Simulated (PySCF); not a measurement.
```csv
atom,x (Å),y (Å),z (Å)
C,-1.1693,1.0843,0.6769
B,-0.6902,-0.0560,-0.3012
C,-1.7421,-0.6846,-1.3054
C,0.6415,-1.1753,0.1145
C,1.2621,-0.7765,1.3284
C,1.9710,0.4152,1.1138
C,1.8134,0.7881,-0.2296
C,0.9959,-0.1697,-0.8869
H,-2.0044,0.7103,1.2963
H,-0.4008,1.4867,1.3499
H,-1.5833,1.9237,0.0895
H,-2.5935,-1.1118,-0.7448
H,-1.3435,-1.4736,-1.9632
H,-2.1725,0.1047,-1.9482
H,0.2695,-2.1759,-0.1056
H,1.1420,-1.2829,2.2871
H,2.4822,0.9982,1.8803
H,2.1939,1.7029,-0.6860
H,0.9281,-0.3080,-1.9658
```

Geometry: B3LYP-D3(BJ)/def2-SVP.

The calculation used PBE0/pcSseg-1, SCF density, gas phase, non-relativistic in PySCF 2.14.0.

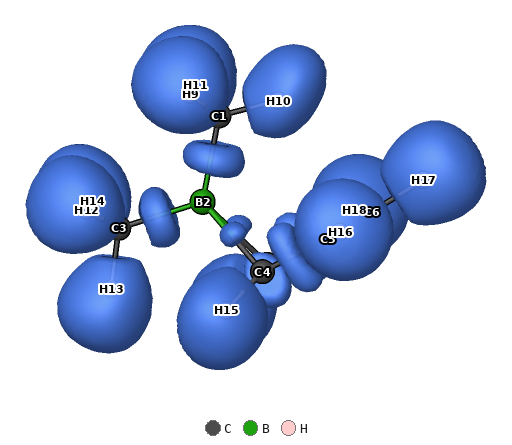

C7H11B. Isosurface of the ELF at 0.8 (blue), seen across its widest extent. Only the valence region is drawn (cores and ρ < 0.01 e/Å³ removed).

> Identify the bonds, lone pairs and shells in this picture.

The surface consists of four regions between bonded B–C atoms (shared pairs), five regions between bonded C–C atoms (shared pairs) and eleven regions around hydrogen nuclei.

Values along some short contacts:
C–C (1.40 Å): the ELF peaks at about 0.95 between the atoms (localised, covalent bonding). C–B (1.58 Å): the ELF peaks at about 1 between the atoms, as expected for localised, covalent bonding.

The PBE0/pcSseg-1 NMR shielding run behind this (19 atoms in its input) took 23 s (wall time) on one thread of AMD EPYC 9R45, with a peak memory of 0.88 GiB. The host was shared with other jobs, which can slow a run.
